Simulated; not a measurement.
**C$_{2}$H$_{6}$OSSi: density, localisation and related maps**

```yaml
atoms:
  - { symbol: C, position_ang: [0.2042, 0.3721, 1.8213] }
  - { symbol: C, position_ang: [0.4834, 0.2887, 0.5193] }
  - { symbol: O, position_ang: [1.4478, 1.0940, -0.0263] }
  - { symbol: Si, position_ang: [-0.3384, -0.9792, -0.5865] }
  - { symbol: S, position_ang: [-0.6935, -0.0545, -2.5027] }
  - { symbol: H, position_ang: [-0.5392, -0.2743, 2.2729] }
  - { symbol: H, position_ang: [0.7213, 1.0790, 2.4638] }
  - { symbol: H, position_ang: [1.3491, 1.1068, -0.9917] }
  - { symbol: H, position_ang: [-1.5771, -1.4744, 0.0538] }
  - { symbol: H, position_ang: [0.5636, -2.1009, -0.9325] }
  - { symbol: H, position_ang: [-1.5561, 0.8854, -2.0709] }
```

Level of theory: RKS CAM-B3LYP/6-31G* in the program.

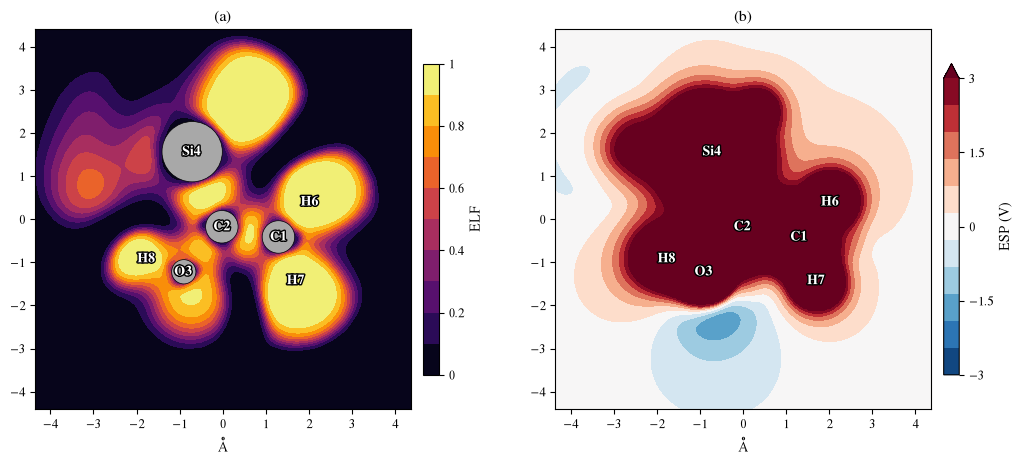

Figure 1. (a) electron localisation function; (b) electrostatic potential on the plane of atoms C1, C2 and Si4. Grey discs cover the atomic cores in the ELF map.

### Describe what can be read from this map.

The plane passes through C, O, Si and H nuclei. C–C (1.33 Å): the ELF peaks at about 0.95 between the atoms (a multiple bond). C–O (1.37 Å): the ELF peaks at about 0.90 between the atoms, as expected for a shared but strongly polarised pair. C–Si (1.87 Å): the ELF peaks at about 1 between the atoms: localised, covalent bonding. O–H (0.97 Å): the ELF climbs to about 1 towards the hydrogen, as it does in any bond to H: a covalent bond by its length. C–H (1.08 Å): the ELF climbs to about 1 towards the hydrogen; an ordinary covalent bond to hydrogen. The ELF also peaks beside O3, away from the bonds: lone-pair regions. In this plane, outside the dense part of the molecule, the potential is most negative (−1.8 V) near O3.

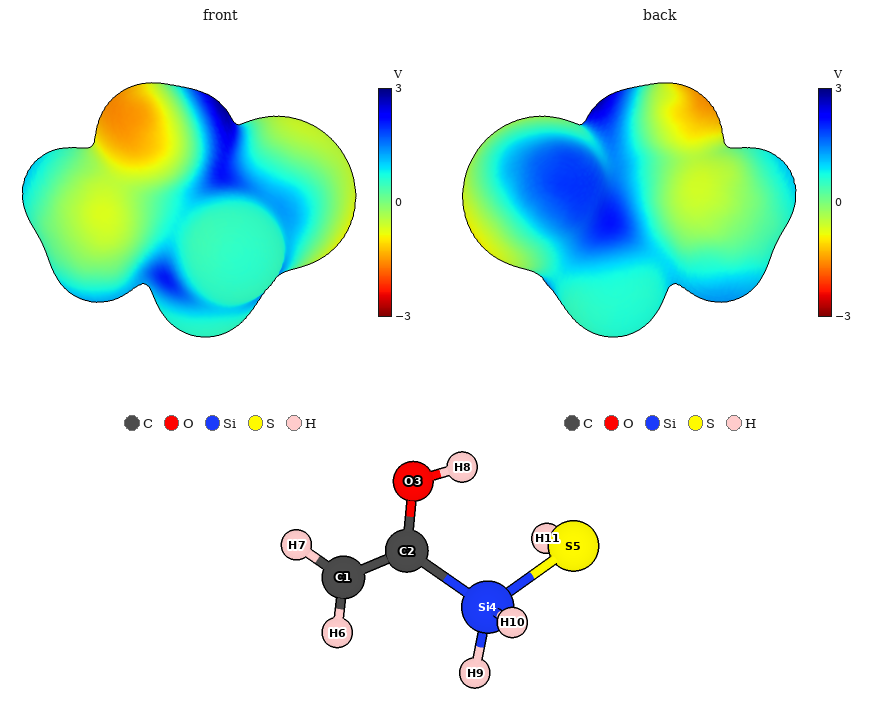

Figure 2. The molecular electrostatic potential painted on the density surface at 0.004 e/bohr³, seen from the front and from behind; the colour scale runs from red (negative) to blue (positive). The bare structure is drawn below in the same view.

### Where is the surface potential most negative and most positive?

The most negative region (about −1.6 V) lies over O3, the most positive (about +2.7 V) over H8. O3 is a likely acceptor of a hydrogen bond.

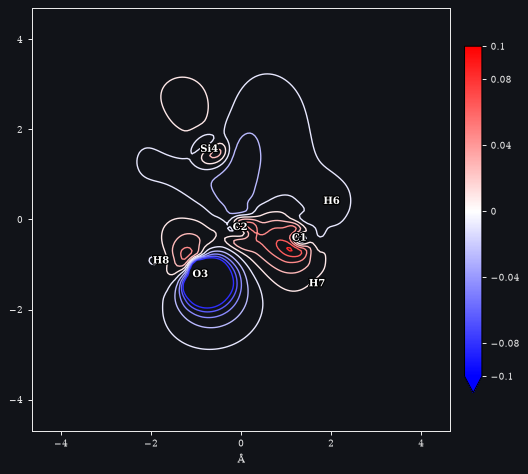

Figure 3. The HOMO on the plane of atoms C1, C2 and Si4 (values in Å⁻³ᐟ²; the overall sign is arbitrary).

### What is the character of this orbital?

Its weight (Hirshfeld) is mainly on C1 (about 40 %), O3 (about 25 %) and C2 (about 25 %). Its energy is −8.07 eV.

Cost: the CAM-B3LYP/6-31G* relaxation behind this (11 atoms in its input) took 32 s on 2 threads of Intel Xeon Platinum 8488C (Sapphire Rapids), with a peak memory of 0.27 GiB. Command: `dft run input.yaml --threads 2 --pin off --max-ram 3072MiB --backend cpu --events-out ev --progress --plain --runs-dir out`. The host was shared, and the program was a development build.
